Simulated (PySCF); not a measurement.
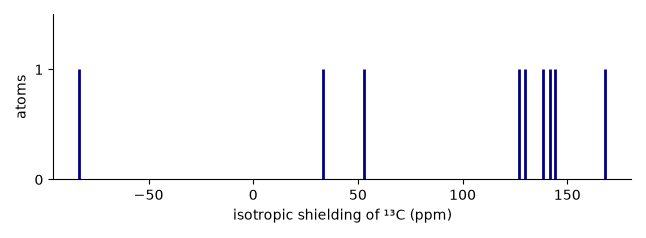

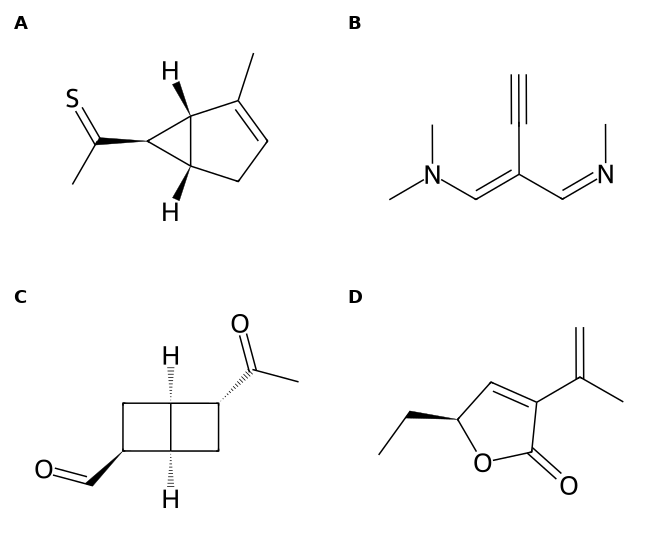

The sticks are computed shieldings of one of the molecules, for one fixed geometry (GFN2-xTB) with near-equal lines merged to their mean. Low shielding means a high chemical shift. Method: GIAO PBE0/pcSseg-1 NMR shielding, non-relativistic, gas phase (PySCF 2.14.0).

Question: Which molecule gives this pattern?

Answer: A, `CC(=S)[C@@H]1[C@H]2CC=C(C)[C@H]21`. Its 9 C atoms give lines at −83.0, 33.2, 52.9, 127.0, 129.8, 138.5, 141.9, 144.2, 168.1 ppm.

Time and hardware: 4 timed runs behind this (PBE0/pcSseg-1 NMR shielding; inputs of 22 to 23 atoms) took 44 s to 1.7 min of wall time each, on one thread (processor not recorded).
